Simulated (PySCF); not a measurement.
```xyz
17
charge 0, multiplicity 1
C    -2.4635    0.4560    0.8639
O    -2.0652   -0.7808    0.3064
C    -1.5506   -0.6711   -0.9839
O    -0.2363   -0.2194   -0.9879
Ge    0.8302   -0.7690    0.3335
O     2.4415   -0.4561   -0.2313
C     3.1414    0.7741   -0.2653
H    -2.7563    0.2507    1.8909
H    -1.6410    1.1802    0.8543
H    -3.3132    0.8712    0.3106
H    -2.1434    0.0255   -1.5975
H    -1.6134   -1.6793   -1.4104
H     0.8128   -2.2575    0.4571
H     0.5234    0.0232    1.5849
H     2.5220    1.5941   -0.6296
H     3.9904    0.6446   -0.9379
H     3.5141    1.0255    0.7315
```

Geometry: an image of a reaction path computed with GFN2-xTB, not a minimum.

What structure does this define?

It has 17 atoms: 3 carbon, 10 hydrogen, 1 germanium and 3 oxygen (C₃H₁₀GeO₃). As SMILES it reads `COC[O][GeH2][O]C`. Among its groups: ether. Coordination: 3 C tetrahedral; 3 O bent; 1 Ge tetrahedral.

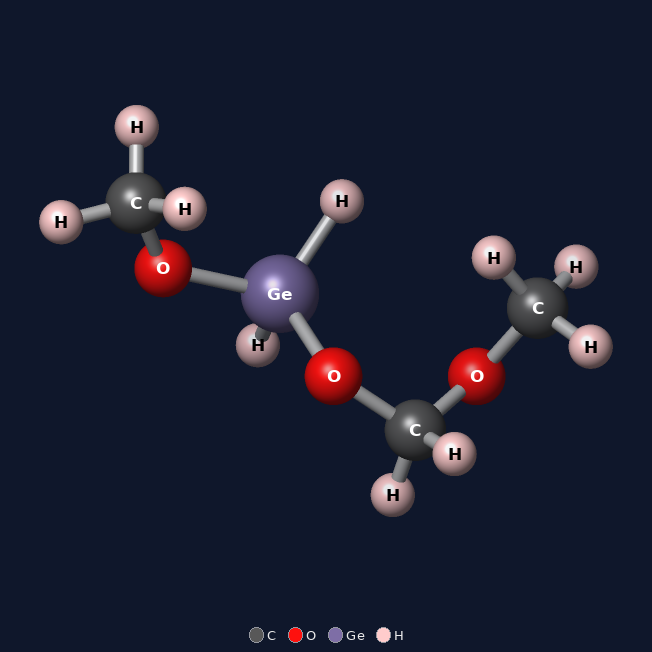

Run time: the PBE0/pcSseg-1 NMR shielding run behind this (17 atoms in its input) took 20 s on one thread of AMD EPYC 9R14, with a peak memory of 0.97 GiB. The host was shared with other jobs.
